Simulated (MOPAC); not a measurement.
# Run report: C10H14CoO2S2, single-point calculation (part 2 of 2)

C10H14CoO2S2 (Co(sacac)2), multiplicity 2; PM7-, unrestricted, COSMO solvent dichloromethane (MOPAC 23.2.5). A bond length was changed on purpose from its optimised value.

## The program's output, continued
```
  ATOM NO.   TYPE          CHARGE      No. of ELECS.   s-Pop       p-Pop       d-Pop
    1         Co           0.832818        8.1672     0.87232     0.15050     7.14436
    2          S          -0.413294        6.4133     1.88761     4.39219     0.13349
    3          C           0.260189        3.7398     1.11861     2.62120
    4          C          -0.473960        4.4740     1.05501     3.41895
    5          C          -0.539566        4.5396     1.06879     3.47077
    6          C           0.582287        3.4177     1.11392     2.30379
    7          C          -0.501910        4.5019     1.06161     3.44030
    8          O          -0.676395        6.6764     1.76482     4.91158
    9          H           0.177603        0.8224     0.82240
   10          H           0.188273        0.8117     0.81173
   11          H           0.180354        0.8196     0.81965
   12          H           0.205533        0.7945     0.79447
   13          H           0.194492        0.8055     0.80551
   14          H           0.183859        0.8161     0.81614
   15          H           0.196381        0.8036     0.80362
   16          S          -0.464909        6.4649     1.90399     4.44582     0.11510
   17          C           0.295469        3.7045     1.15650     2.54803
   18          C          -0.483506        4.4835     1.05600     3.42751
   19          C          -0.526512        4.5265     1.07411     3.45240
   20          C           0.598071        3.4019     1.11666     2.28527
   21          C          -0.502052        4.5021     1.06226     3.43979
   22          O          -0.664143        6.6641     1.76393     4.90021
   23          H           0.180916        0.8191     0.81908
   24          H           0.194453        0.8055     0.80555
   25          H           0.183933        0.8161     0.81607
   26          H           0.209359        0.7906     0.79064
   27          H           0.196720        0.8033     0.80328
   28          H           0.186746        0.8133     0.81325
   29          H           0.198791        0.8012     0.80121
 DIPOLE           X         Y         Z       TOTAL
 POINT-CHG.    -1.379    -0.395    -0.089     1.438
 HYBRID         0.007    -0.045     0.038     0.059
 SUM           -1.372    -0.439    -0.052     1.442

          ATOMIC ORBITAL ELECTRON POPULATIONS

     Atom    s        px        py        pz      x^2-y^2     xz        z^2       yz        xy
    1 Co   0.87232   0.05682   0.04181   0.05187   1.31680   1.62606   1.46027   1.71722   1.02401
    2  S   1.88761   1.13382   1.60905   1.64931   0.03805   0.02406   0.02649   0.01502   0.02987
    3  C   1.11861   0.89075   0.84022   0.89023
    4  C   1.05501   1.16877   1.17606   1.07412
    5  C   1.06879   1.17135   1.17705   1.12238
    6  C   1.11392   0.73381   0.77228   0.79771
    7  C   1.06161   1.13645   1.12271   1.18115
    8  O   1.76482   1.43170   1.75438   1.72550
    9  H   0.82240
   10  H   0.81173
   11  H   0.81965
   12  H   0.79447
   13  H   0.80551
   14  H   0.81614
   15  H   0.80362
   16  S   1.90399   1.12256   1.65816   1.66511   0.03335   0.02276   0.02525   0.01331   0.02044
   17  C   1.15650   0.88142   0.82729   0.83933
   18  C   1.05600   1.16463   1.16209   1.10078
   19  C   1.07411   1.16358   1.14967   1.13915
   20  C   1.11666   0.72803   0.78985   0.76739
   21  C   1.06226   1.14259   1.10838   1.18883
   22  O   1.76393   1.42465   1.76597   1.70960
   23  H   0.81908
   24  H   0.80555
   25  H   0.81607
   26  H   0.79064
   27  H   0.80328
   28  H   0.81325
   29  H   0.80121

                    (SZ)    =    0.500000
                    (S**2)  =    0.772040

          ATOMIC ORBITAL SPIN POPULATIONS

    Atom   Total    s     px     py     pz   x^2-y^2  xz     z^2    yz     xy
         Atomic
    1 Co  0.9359  0.016  0.000  0.000 -0.000  0.361  0.229  0.045  0.132  0.153
    2  S  0.0211  0.000  0.007  0.015  0.009 -0.003 -0.002 -0.002 -0.002 -0.002
    3  C  0.0017 -0.000 -0.001  0.002  0.001
    4  C -0.0002 -0.000 -0.000  0.000 -0.000
    5  C  0.0015 -0.000  0.000  0.001  0.000
    6  C  0.0274  0.000  0.005  0.014  0.008
    7  C -0.0013 -0.000 -0.001 -0.000 -0.000
    8  O -0.0232 -0.003 -0.005 -0.010 -0.005
    9  H  0.0000  0.000
   10  H  0.0002  0.000
   11  H  0.0000  0.000
   12  H -0.0002 -0.000
   13  H  0.0007  0.001
   14  H  0.0000  0.000
   15  H  0.0009  0.001
   16  S  0.0056 -0.000  0.003  0.006  0.006 -0.003 -0.003 -0.002 -0.001 -0.001
   17  C  0.0222 -0.000  0.002  0.010  0.010
   18  C -0.0010 -0.000 -0.000 -0.000 -0.000
   19  C -0.0118 -0.001 -0.002 -0.005 -0.004
   20  C  0.0511  0.001  0.007  0.022  0.021
   21  C -0.0020 -0.000 -0.001 -0.001 -0.000
   22  O -0.0331 -0.004 -0.008 -0.012 -0.009
   23  H  0.0002  0.000
   24  H  0.0010  0.001
   25  H  0.0002  0.000
   26  H  0.0001  0.000
   27  H  0.0013  0.001
   28  H  0.0001  0.000
   29  H  0.0015  0.001

          BONDING CONTRIBUTION OF EACH ALPHA M.O.

  0.6644  0.7119  0.7253  0.7887  0.8306  0.8478  0.6029  0.7069  0.9437  0.9169
  0.8185  0.8445  0.9239  0.7494  0.6499  0.7129  0.6788  0.8611  0.7674  0.9021
  0.8867  0.9387  0.9444  0.8681  0.8062  0.8750  0.8999  0.8530  0.7687  0.8582
  0.8076  0.9483  0.6744  0.8230  0.7444  0.7767  0.5251  0.2413  0.3590  0.3695
  0.0658  0.2919  0.1994  0.2789 -0.8629 -0.9646 -0.3527 -0.4757 -0.5721 -0.3532
 -0.6118 -0.0309 -0.0616 -0.0226 -0.0114 -0.1848 -0.1233 -0.7719 -0.4813 -0.5701
 -0.7019 -1.0460 -0.8277 -0.9820 -0.9322 -0.9749 -0.9802 -0.9913 -0.9791 -0.9817
 -0.9842 -0.9620 -0.9604 -0.9630 -0.9645 -0.9676 -0.9672 -0.9729 -0.9727 -0.9375
 -0.9545 -0.9549 -0.9406 -0.9417 -0.9414 -0.9436 -0.0290 -0.1160 -0.1300

          BONDING CONTRIBUTION OF EACH BETA  M.O.

  0.6574  0.7014  0.7275  0.7895  0.8304  0.8483  0.6054  0.7107  0.9420  0.9124
  0.8100  0.8414  0.9219  0.7482  0.6576  0.7481  0.7367  0.8600  0.7575  0.9024
  0.8858  0.9471  0.9464  0.8690  0.8876  0.8091  0.9024  0.8423  0.7487  0.8538
  0.8113  0.9439  0.6774  0.8294  0.7491  0.7779  0.5259  0.3457  0.4258  0.3667
  0.0897  0.2138  0.3099 -0.7828 -0.8535 -0.3475 -0.4708 -0.5861 -0.2944 -0.5646
 -0.0340 -0.0787 -0.0418 -0.0118 -0.1412 -0.1166 -0.4272 -0.6909 -0.6666 -0.7289
 -0.3793 -1.0459 -0.9659 -0.8329 -0.9324 -0.9720 -0.9776 -0.9906 -0.9797 -0.9815
 -0.9841 -0.9590 -0.9606 -0.9612 -0.9629 -0.9671 -0.9668 -0.9728 -0.9745 -0.9225
 -0.9501 -0.9506 -0.9397 -0.9412 -0.9410 -0.9435 -0.0300 -0.1137 -0.1310

            (VALENCIES)   BOND ORDERS

     1 Co     (3.374)    16  S 0.675     2  S 0.595     8  O 0.482    22  O 0.482    20  C 0.058     6  C 0.056
                         17  C 0.041     3  C 0.040

     2  S     (2.231)     3  C 1.306     1 Co 0.595    16  S 0.122     5  C 0.071     6  C 0.048     8  O 0.021
                          4  C 0.015

     3  C     (3.903)     5  C 1.446     2  S 1.306     4  C 1.024     1 Co 0.040     8  O 0.028     6  C 0.023

     4  C     (3.908)     3  C 1.024    11  H 0.955     9  H 0.953    10  H 0.937     2  S 0.015

     5  C     (3.850)     3  C 1.446     6  C 1.280    12  H 0.938     2  S 0.071     8  O 0.061     7  C 0.016

     6  C     (3.750)     5  C 1.280     8  O 1.264     7  C 1.007     1 Co 0.056     2  S 0.048     3  C 0.023

     7  C     (3.900)     6  C 1.007    14  H 0.955    13  H 0.940    15  H 0.938     8  O 0.024     5  C 0.016

     8  O     (1.971)     6  C 1.264     1 Co 0.482     5  C 0.061    22  O 0.044     3  C 0.028     7  C 0.024
                          2  S 0.021

     9  H     (0.968)     4  C 0.953

    10  H     (0.965)     4  C 0.937

    11  H     (0.967)     4  C 0.955

    12  H     (0.958)     5  C 0.938

    13  H     (0.962)     7  C 0.940

    14  H     (0.966)     7  C 0.955

    15  H     (0.961)     7  C 0.938

    16  S     (2.108)    17  C 1.142     1 Co 0.675     2  S 0.122    19  C 0.051    20  C 0.036    22  O 0.016
                         18  C 0.014

    17  C     (3.857)    19  C 1.537    16  S 1.142    18  C 1.032     1 Co 0.041    22  O 0.032    20  C 0.030
                         24  H 0.011

    18  C     (3.906)    17  C 1.032    25  H 0.953    23  H 0.950    24  H 0.931    16  S 0.014

    19  C     (3.863)    17  C 1.537    20  C 1.230    26  H 0.935    22  O 0.055    16  S 0.051    21  C 0.015

    20  C     (3.735)    22  O 1.290    19  C 1.230    21  C 1.010     1 Co 0.058    16  S 0.036    17  C 0.030

    21  C     (3.898)    20  C 1.010    28  H 0.954    27  H 0.938    29  H 0.936    22  O 0.025    19  C 0.015

    22  O     (1.988)    20  C 1.290     1 Co 0.482    19  C 0.055     8  O 0.044    17  C 0.032    21  C 0.025
                         16  S 0.016

    23  H     (0.967)    18  C 0.950

    24  H     (0.962)    18  C 0.931    17  C 0.011

    25  H     (0.966)    18  C 0.953

    26  H     (0.956)    19  C 0.935

    27  H     (0.961)    21  C 0.938

    28  H     (0.965)    21  C 0.954

    29  H     (0.960)    21  C 0.936

           MULLIKEN POPULATION ANALYSIS

        MULLIKEN POPULATIONS AND CHARGES

      NO.  ATOM   POPULATION      CHARGE
        1   Co     7.389628      1.610372
        2    S     6.730544     -0.730544
        3    C     3.729231      0.270769
        4    C     4.621412     -0.621412
        5    C     4.601233     -0.601233
        6    C     3.411984      0.588016
        7    C     4.657674     -0.657674
        8    O     6.775292     -0.775292
        9    H     0.769845      0.230155
       10    H     0.759721      0.240279
       11    H     0.765380      0.234620
       12    H     0.728162      0.271838
       13    H     0.750570      0.249430
       14    H     0.761129      0.238871
       15    H     0.748506      0.251494
       16    S     6.796202     -0.796202
       17    C     3.700948      0.299052
       18    C     4.635355     -0.635355
       19    C     4.594048     -0.594048
       20    C     3.396342      0.603658
       21    C     4.658377     -0.658377
       22    O     6.763934     -0.763934
       23    H     0.766094      0.233906
       24    H     0.752589      0.247411
       25    H     0.761038      0.238962
       26    H     0.723540      0.276460
       27    H     0.748015      0.251985
       28    H     0.757488      0.242512
       29    H     0.745721      0.254279

 *                    *
 * JOB ENDED NORMALLY *
 *                    *

 TOTAL JOB TIME:             0.77 SECONDS

 == MOPAC DONE ==
```

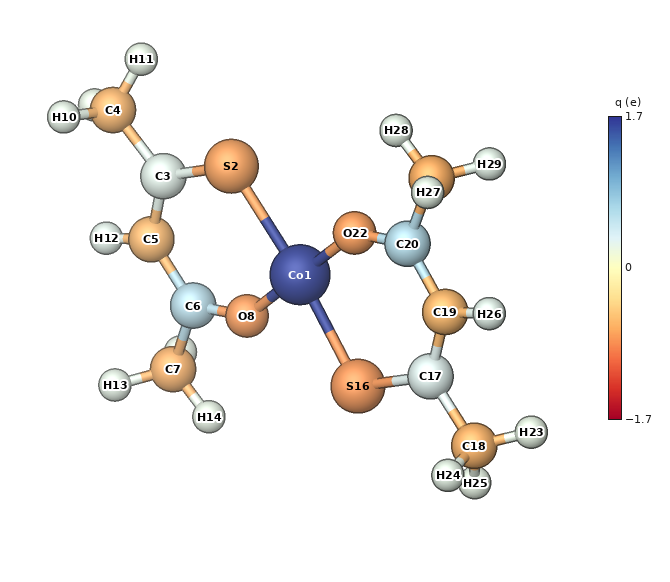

Figure 1. Mulliken charges, as the colour of each atom (ball-and-stick view, seen at a tilt; atoms are numbered from 1 in the order of the input). By element: Co +1.61, S −0.80 to −0.73, C −0.66 to +0.60, O −0.78 to −0.76 and H +0.23 to +0.28 e.

## Key numbers

- outcome: converged
- heat of formation: −51.89 kcal/mol
- basis functions: 89
- ⟨S²⟩: 0.772
- dipole moment: 1.44 D
- wall time: 0.78 s
- peak memory: 0.079 GiB

## Remarks

MOPAC's energies along a path are heats of formation.

Hardware: one thread of Arm Neoverse N1. The host was shared with other jobs.
